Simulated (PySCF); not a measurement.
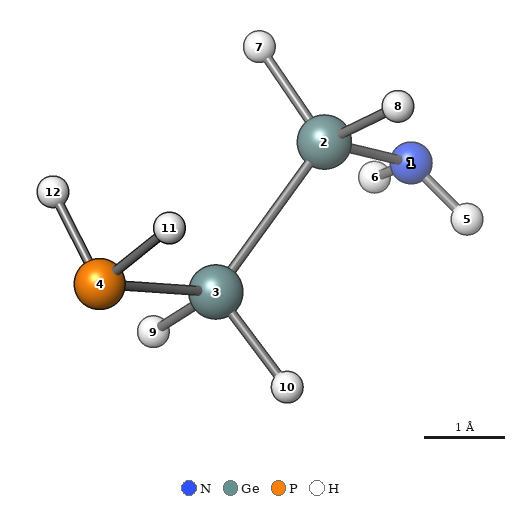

Figure 1. The input geometry (ball-and-stick view, seen at a tilt; atoms are numbered from 1 in the order of the input). Sticks mark near contacts. Bond lengths as drawn: Ge–Ge 2.44 Å, Ge–H 1.51 to 1.52 Å, Ge–N 1.82 Å, Ge–P 2.30 Å, H–N 1.01 Å and H–P 1.39 Å.

**Run report: Ge$_{2}$PNH$_{8}$, spin–spin coupling calculation**

- system: Ge$_{2}$PNH$_{8}$, SMILES [NH2][GeH2][GeH2][PH2]
- method: wB97X/6-311G** indirect spin-spin coupling, non-relativistic, gas phase (PySCF 2.14.0)

Some settings of this run were made unusual or wrong on purpose. The geometry comes from this level: GFN2-xTB. Figures and captions count atoms from 1; the log counts them from 0 in places.

## The input
```
{"job": {"kind": "j", "xc": "wB97X", "basis": "6-311G**", "scf": {"max_cycle": 78}}, "charge": 0, "multiplicity": 1}
N      2.539349    -0.491795     0.451275
Ge     1.117406     0.218038    -0.426142
Ge    -1.076265    -0.252581     0.520232
P     -3.019394     0.531943    -0.421225
H      2.669281    -0.169676     1.401541
H      2.583318    -1.502305     0.465029
H      1.263721    -0.292869    -1.841136
H      1.418842     1.698245    -0.472827
H     -1.244613    -1.758888     0.686580
H     -1.084813     0.173534     1.983796
H     -2.481518     1.782462    -0.689484
H     -2.684116     0.063206    -1.683666
```

The first line tells a small driver script what to run in PySCF; the rest is the geometry in Å.

Hardware: 1 CPU thread, shared host.

Launched with:
```bash
OMP_NUM_THREADS=1 python <driver script> task.json out
```

## Log
```
final grid: 91976 points
cycle   1  E = -4554.8164163917  dE = -3.757e+00  |g| = 2.252e+00  |ddm| = 2.617e+00
cycle   2  E = -4554.8132861140  dE =  3.130e-03  |g| = 1.418e+00  |ddm| = 9.221e-01
cycle   3  E = -4554.9348142698  dE = -1.215e-01  |g| = 4.795e-01  |ddm| = 6.353e-01
cycle   4  E = -4554.9509295380  dE = -1.612e-02  |g| = 1.168e-02  |ddm| = 1.514e-01
cycle   5  E = -4554.9509967393  dE = -6.720e-05  |g| = 5.889e-03  |ddm| = 2.400e-02
cycle   6  E = -4554.9510070433  dE = -1.030e-05  |g| = 2.519e-03  |ddm| = 9.850e-03
cycle   7  E = -4554.9510082564  dE = -1.213e-06  |g| = 6.659e-04  |ddm| = 3.323e-03
cycle   8  E = -4554.9510084337  dE = -1.772e-07  |g| = 1.809e-04  |ddm| = 1.433e-03
cycle   9  E = -4554.9510084500  dE = -1.638e-08  |g| = 6.898e-05  |ddm| = 5.047e-04
cycle  10  E = -4554.9510084521  dE = -2.103e-09  |g| = 3.150e-05  |ddm| = 1.921e-04
cycle  11  E = -4554.9510084524  dE = -2.747e-10  |g| = 7.068e-06  |ddm| = 4.826e-05
converged SCF energy = -4554.9510084524

Indirect spin-spin couplings (Hz)
  i      j    bonds     total        FC       PSO       DSO        SD
  0 N    3 P    3      0.173     0.455     0.233     0.075    -0.590
  0 N    4 H    1    -60.520   -56.925    -2.709    -0.488    -0.397
  0 N    5 H    1    -60.510   -56.919    -2.706    -0.488    -0.398
  0 N    6 H    2     -6.341    -6.503    -0.050     0.201     0.010
  0 N    7 H    2     -6.566    -6.726    -0.048     0.198     0.010
  0 N    8 H    3     -0.031    -0.086    -0.002     0.050     0.007
  0 N    9 H    3     -0.025    -0.079    -0.004     0.050     0.008
  3 P    6 H    3     -0.012     0.303     0.117    -0.268    -0.164
  3 P    7 H    3      0.007     0.300     0.125    -0.270    -0.147
  3 P    8 H    2     22.282    22.534     0.299    -0.593     0.043
  3 P    9 H    2     26.942    27.229     0.261    -0.601     0.053
  3 P   10 H    1    143.784   136.336     7.021     0.769    -0.341
  3 P   11 H    1    144.411   136.991     7.025     0.767    -0.373
  4 H    5 H    2     -7.906    -9.417     4.819    -3.308         -
  4 H    6 H    3      7.855    10.069     2.186    -4.399         -
  4 H    7 H    3      0.089     0.314     0.407    -0.632         -
  4 H    8 H    4     -0.225     0.084     0.291    -0.600         -
  4 H    9 H    4      0.375    -0.052    -0.381     0.808         -
  4 H   10 H    5     -0.629    -0.015     0.332    -0.947         -
  4 H   11 H    5     -0.818    -0.005     0.532    -1.345         -
  5 H    6 H    3      0.251     0.450     0.380    -0.580         -
  5 H    7 H    3      7.852    10.052     2.182    -4.382         -
  5 H    8 H    4      0.352    -0.049    -0.353     0.754         -
  5 H    9 H    4     -0.254     0.080     0.326    -0.661         -
  5 H   10 H    5     -0.833    -0.021     0.531    -1.343         -
  5 H   11 H    5     -0.577     0.001     0.303    -0.881         -
  6 H    7 H    2      1.853     4.458     1.070    -3.675         -
  6 H    8 H    3     -1.884    -1.202     0.301    -0.983         -
  6 H    9 H    3     10.140    12.889     1.151    -3.900         -
  6 H   11 H    4      0.568    -0.014    -0.407     0.989         -
  7 H    8 H    3      9.986    12.731     1.150    -3.894         -
  7 H    9 H    3     -1.845    -1.215     0.279    -0.909         -
  7 H   10 H    4      0.663     0.044    -0.434     1.053         -
  7 H   11 H    4     -0.221     0.137     0.136    -0.494         -
  8 H    9 H    2     -4.272    -2.814     0.733    -2.191         -
  8 H   10 H    3      8.199    10.522     1.201    -3.524         -
  8 H   11 H    3      0.437     0.722     0.178    -0.464         -
  9 H   10 H    3     -0.895    -0.337     0.315    -0.873         -
  9 H   11 H    3      8.499    10.864     1.217    -3.582         -
 10 H   11 H    2    -10.993   -11.522     0.670    -0.141         -
```

## What the run reported

- outcome: converged
- total energy: −4554.951008 hartree
- HOMO: −8.96 eV
- LUMO: 1.31 eV
- dipole moment: 0.76 D
- wall time: 79 s
- peak memory: 0.94 GiB

Some settings of this run were drawn to be unusual or wrong. It converged; results that depend on the unusual settings are not reference values. Spin–orbit coupling is left out, which matters for the heavy atoms.

Hardware used: one thread of Arm Neoverse V1. The machine was shared with other jobs.
